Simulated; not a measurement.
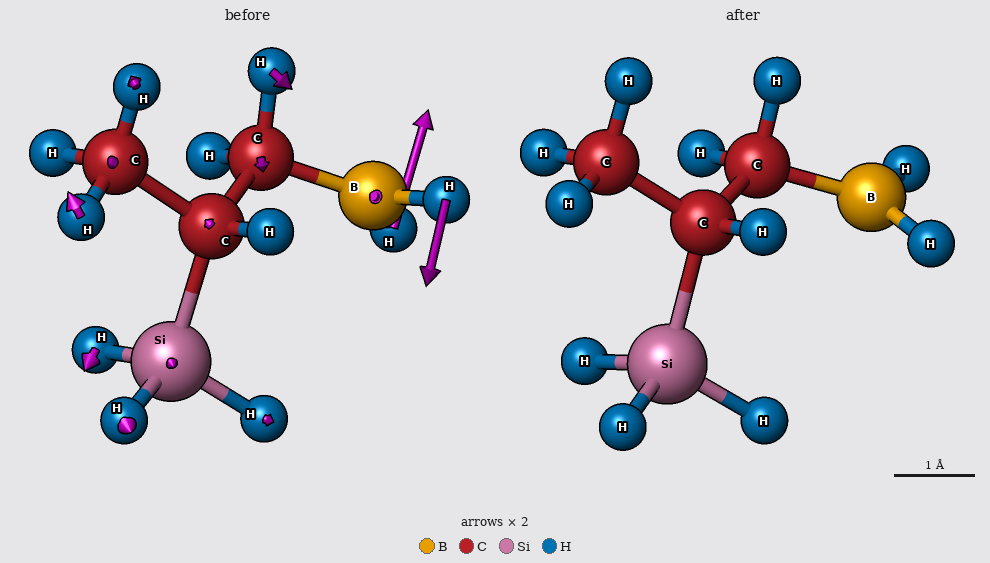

The structure of C₃H₁₁BSi (coarse preliminary run) before (left) and after (right) a relaxation, at one scale. The purple arrows give the displacements, magnified 2 times.

Style: ball-and-stick. Shown at a tilt.

The start comes from a force field.

These are results of RKS PBE-D4/def2-SVP, not measurements. Set-up: force threshold 0.03 eV/Å; at most 200 steps.

Describe what moved and what it gained.

An H atom moves most after the best rigid fit: 0.78 Å. Largest moves by element: H 0.78 Å, C 0.10 Å, B 0.09 Å, Si 0.07 Å. Some distances before and after: C–H 1.035 → 1.112 Å, H–Si 1.430 → 1.507 Å, C–C 1.585 → 1.536 Å, C–Si 1.860 → 1.909 Å. Among the angles between lasting bonds that change: H–C–H 116.3° → 107.4°, B–C–H 104.7° → 96.4°, C–C–H 104.3° → 112.2°. Among other motions, groups turn about B–C by about 35°. The energy falls by 51.8 kJ/mol in 10 accepted moves (12 points after the start). Largest force component: 4.8 eV/Å at the start, 0.018 eV/Å at the end. The line search rejected the trial steps at points 6, 9 of the run, counted from 0. Cost: 20 s on 4 threads of Arm Neoverse V2, with other jobs on the host.
